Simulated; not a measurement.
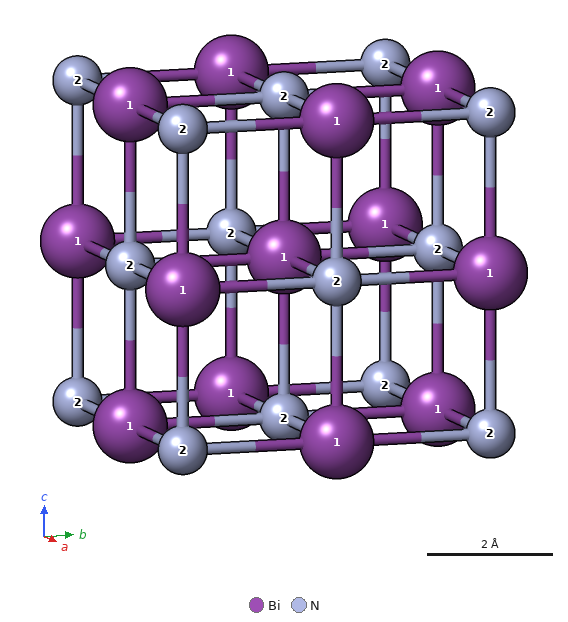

Figure 1. The structure (ball-and-stick view of the cell 4 times as large as that of the calculation, set on its symmetry axes, seen slightly off an axis; atoms are numbered from 1 in the order of the input). An atom can appear more than once, as a periodic image. Near neighbours in the periodic cell (some may lie outside the picture): Bi has 6 N at 2.60 Å; N has 6 Bi at 2.60 Å.

**BiN: single-point calculation**

BiN (Fm-3m, 2 atoms in the cell), computed with DFT PBEsol, scalar-relativistic, plane waves, PAW, no spin polarisation.

The structure was built on a prototype by a generator; it need not be a known phase. Figures and captions count atoms from 1; the log counts them from 0 in places.

**Output**
```
Engine: dft, aarch64-unknown-linux-gnu
Pseudopotentials: kind: paw
Pseudopotential: Bi, paw, valence charge 15, recommended cutoff 420 eV (normal), Bi.paw
Pseudopotential: N, paw, valence charge 5, recommended cutoff 420 eV (normal), N.paw
Functional definition: PBEsol
  exchange = pbesol_x
  correlation = pbesol_c
Crystal: 2 atoms, lattice volume = 35.312 Å³
Basis set: ecut = 420 eV, 701 PW (Γ), exchange–correlation on 50×50×50 points (8 copies of the dense FFT grid, shifted against one another)
Bands: 14, of which v1, the nominal top of the filled ones, is band 10 counted from 1 (9 counted from 0)
Symmetry: 48 space group operations
Space group: Fm-3m (ITA 225), of the structure as read, at distance tolerance 3.3e-5 Å
k-points: 72 of 1728
Non-local potential: Bi, projectors of the file, l = 0: 2, l = 1: 2, l = 2: 2, l = 3: 2
Non-local potential: N, projectors of the file, l = 0: 2, l = 1: 2, l = 2: 1
PAW form: soft (Blöchl's): semilocal exchange-correlation on the pseudo side does not see the compensation charge
PAW frozen core: Bi, regenerated for the run's functional, and the local potential with it (the file was generated under x = pbe(κ = 0.804, μ = 0.2195149727645171), c = pbe(β = 0.06672455060314922))
PAW frozen core: N, regenerated for the run's functional, and the local potential with it (the file was generated under x = pbe(κ = 0.804, μ = 0.2195149727645171), c = pbe(β = 0.06672455060314922))
PAW one-centre angular grid: Bi, 590 points (default); XC on 64 Gauss nodes
PAW one-centre angular grid: N, 110 points (default); XC on 64 Gauss nodes
Initial density: superposition of atomic densities (neutral atoms: chi_scale 0, normalization atom), corrected by the library's trained network
Initial wavefunctions: pseudopotential atomic-orbital guess
Functional: x = pbesol(κ = 0.804, μ = 0.12345679012345678), c = pbesol(β = 0.046)
SCF iter   1: F=—  HF=-12619.108939 eV  |F-HF|=—  |Δ(HF+E_count)|=         —  Δρ=1.76e-2  dr2=1.39e-1  ethr=1.77e-3  ⟨swp⟩=5.4  Hψ=5026  notcnv=0
preconditioner: auto → none  [insulator: Δε(μ)=0.087 eV  Ē_g=19.295 eV  σ=0.050 eV  W_gap=0.78  n_scr=14 (ndim 8)  ℏωp=27.9 eV  f_vac=0.000  D(μ)=0.29/eV (n_scr^D=0)  ε∞_Penn≈3.1]
SCF iter   2: F=—  HF=-12619.085645 eV  |F-HF|=—  |Δ(HF+E_count)|=   2.33e-2  Δρ=7.30e-3  dr2=2.68e-2  ethr=6.97e-4  ⟨swp⟩=2.0  Hψ=1764  notcnv=0
SCF iter   3: F=—  HF=-12619.080522 eV  |F-HF|=—  |Δ(HF+E_count)|=   5.12e-3  Δρ=7.82e-4  dr2=1.71e-4  ethr=1.34e-4  ⟨swp⟩=2.0  Hψ=1341  notcnv=0
SCF iter   4: F=—  HF=-12619.080562 eV  |F-HF|=—  |Δ(HF+E_count)|=   3.90e-5  Δρ=1.41e-4  dr2=5.77e-6  ethr=8.56e-7  ⟨swp⟩=2.5  Hψ=1541  notcnv=0
SCF iter   5: F=—  HF=-12619.080545 eV  |F-HF|=—  |Δ(HF+E_count)|=   1.65e-5  Δρ=2.50e-5  dr2=9.90e-8  ethr=2.88e-8  ⟨swp⟩=2.1  Hψ=1657  notcnv=0
SCF iter   6: F=-12619.080545 eV  HF=-12619.080545 eV  |F-HF|=2.09e-9  |Δ(HF+E_count)|=   1.03e-7  Δρ=3.08e-6  dr2=2.05e-9  ethr=4.95e-10  ⟨swp⟩=3.5  Hψ=4398  notcnv=0
SCF 1 converged in 6 iterations: F = -12619.080545 eV  dr2 = 2.05e-9
  greatest PAW one-centre occupation: 0.990 electrons in one spin orbital (limit 2), on the Bi atom at site 0 (counted from 0), in its partial waves of l = 2
SCF converged after 6 iterations
Free energy (F): -12619.080545 eV
Harris-Foulkes:  -12619.080545 eV  (|F-HF|=2.09e-9)
Internal energy: -12619.080401 eV  (E = F + TS)
E sigma→0 (E₀):  -12619.080473 eV
Entropy (-TS):   -0.000144 eV (-0.072 meV/atom)
Fermi energy:    12.017360 eV
--- Per-component energies (eV) ---
  E_band       = -52.268980
  E_kinetic    = 424.889035
  E_local      = -1445.423921  (includes V_loc(G=0)·N_el)
  E_nonlocal   = 610.890828
  E_hartree    = 440.857180
  E_xc         = -209.230817
  E_vxc        = -219.197269  (∫ρ·V_xc dr)
  E_paw        = -10630.565541  (= ΣΔE_a)
  E_vpaw       = -305.140034  (= ΣTr[D̂ρ^β])
  E_aug_tail   = -0.000355  (compensation charges beyond the density's cutoff)
  E_ewald      = -1810.614660
  E_core_change = 0.117851  (= ΣΔE_core)
  E_smearing   = -0.000144  (= −TS)
  E_closure    = -0.000000  (closes the sum)
  Σ components = -12619.080545   (vs F -12619.080545, Δ=0.00e0)
--- Forces (eV/Å), atoms counted from 1 ---
  atom   1  Bi     0.00000000    -0.00000000     0.00000000
  atom   2  N     -0.00000000     0.00000000     0.00000000
  max |Σ_I F_I| component: 8.72e-29 eV/Å
--- Stress (GPa, compression-positive) ---
       -8.557361      -0.000000      -0.000000
        0.000000      -8.557361       0.000000
        0.000000       0.000000      -8.557361
  P = ⅓ Tr σ = -8.5574 GPa (-85.574 kbar)
--- Band table (eV; the first three rows and the last of 72) ---
  k-point 0: bands = ["-10.9391", "-10.9391", "-10.9391", "-10.8656", "-10.8656", "-3.9151", "4.6102", "10.0362", "10.0362", "10.0362", "17.9397", "17.9397", "17.9397", "20.9948"]
  k-point 1: bands = ["-10.9385", "-10.9355", "-10.9355", "-10.8665", "-10.8665", "-3.8183", "4.3930", "10.0614", "10.0614", "10.1574", "17.1122", "17.5977", "17.5977", "20.2210"]
  k-point 2: bands = ["-10.9369", "-10.9277", "-10.9277", "-10.8670", "-10.8670", "-3.5313", "3.8057", "10.1368", "10.1368", "10.4476", "15.6218", "16.8169", "16.8169", "19.8650"]
  k-point 71: bands = ["-10.9527", "-10.9102", "-10.9102", "-10.8541", "-10.8295", "-0.7555", "1.9369", "6.7492", "6.7492", "11.4377", "14.1258", "16.3544", "16.3544", "22.1344"]
```

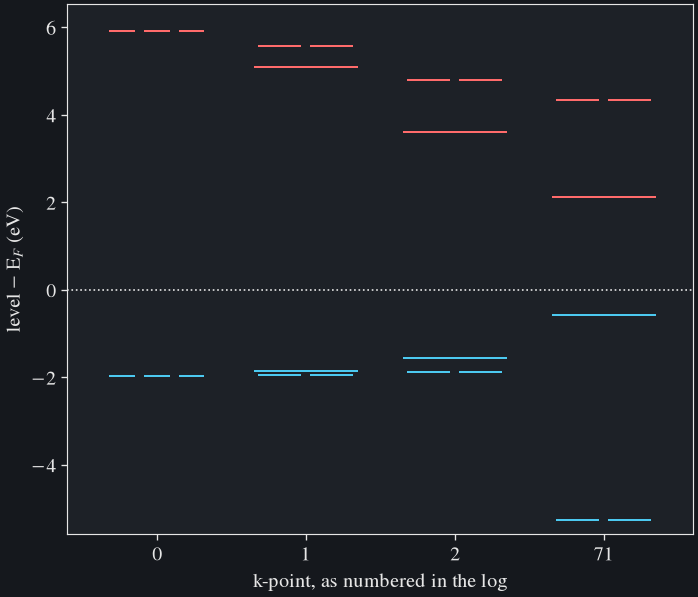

Figure 2. Kohn–Sham levels near the Fermi level (dotted) at the few k-points that the log prints; levels within 0.02 eV of each other stand side by side. Among these points the highest filled and lowest empty levels are 2.69 eV apart; the gap on the full mesh, 0.13 eV, has an edge at a point that isn't printed.

This output came from the following input.

**The input**
```yaml
crystal:
  lattice:
    - [0.0, 2.6039309479, 2.6039309479]
    - [2.6039309479, 0.0, 2.6039309479]
    - [2.6039309479, 2.6039309479, 0.0]
  atoms:
    - { symbol: Bi, position: [0.5, 0.5, 0.5] }
    - { symbol: "N", position: [0.0, 0.0, 0.0] }
basis:
  ecutwfc: 420
  ecutrho_ratio: 4
kpoints:
  mp_grid: { grid: [12, 12, 12] }
hamiltonian:
  xc: pbesol
scf:
  occupations: { method: gaussian, width: 0.05 }
output:
  forces: true
  stress: true
  eigenvalues: true
```

Command:
```bash
dft run input.yaml --threads 4 --pin off --max-ram 8192MiB --backend cpu --events-out ev --progress --plain --runs-dir out
```

**Summary**

| quantity | value |
| --- | --- |
| outcome | converged |
| space group (tolerance 0.01 Å) | Fm-3m (225) |
| electrons treated | 20 |
| free energy | −12619.0805 eV |
| Fermi energy | 12.017 eV |
| gap on the k-point mesh | 0.13 eV |
| pressure | −8.56 GPa |
| largest force (length of the vector) | under 0.001 eV/Å |
| hardware | 4 threads of Arm Neoverse V1, 24 GiB of memory available, shared host |
| wall time | 1.3 s (CPU time 2.8 s) |
| peak memory | 0.33 GiB |

Spin–orbit coupling is left out, which matters for Bi. The cell is under a tension of 8.6 GPa at this level, so it is not at its equilibrium volume.
